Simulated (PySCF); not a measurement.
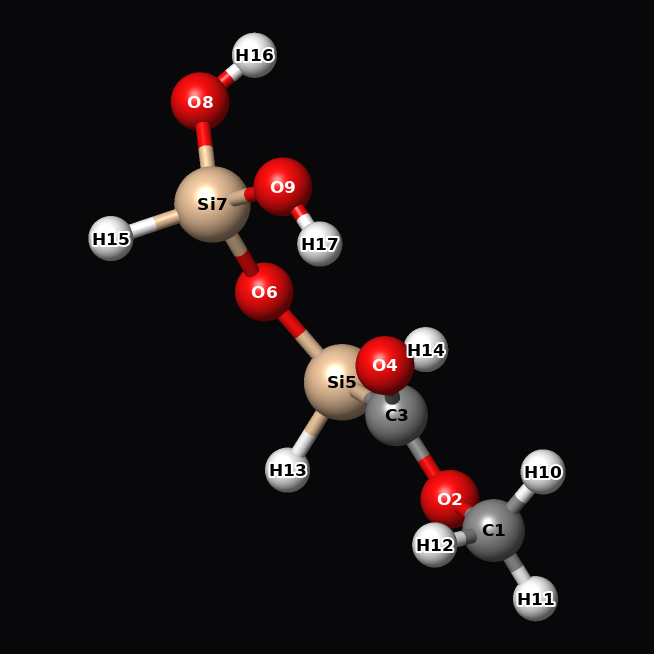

Every bond is drawn as one stick. The computed structure is the end point of a GFN2-xTB optimisation. No frequency run is at hand to confirm it as a minimum. Method: PBE0/pcSseg-1 (PySCF 2.14.0).

List the Mayer bond orders of C1–O2, O2–C3, C3–O4, C3–Si5, Si5–O6, O6–Si7, Si7–O8, Si7–O9 (bonds between heavy atoms, one of each equivalent set).

```
  bond  Mayer order  length (Å)
 C1–O2         0.85       1.427
 O2–C3         1.11       1.329
 C3–O4         1.77       1.218
C3–Si5         0.77       1.926
Si5–O6         1.03       1.597
O6–Si7         0.84       1.656
Si7–O8         1.10       1.611
Si7–O9         1.10       1.609
```

The geometry is semi-empirical. Around Si such bond lengths and angles can be off by a tenth of an ångström or more and by several degrees, and values that hang on the shape move with them.

The PBE0/pcSseg-1 NMR shielding run behind this (17 atoms in its input) took 73 s of wall time on one thread of Arm Neoverse N1, with a peak memory of 0.93 GiB. The host was shared with other jobs, which can slow a run.
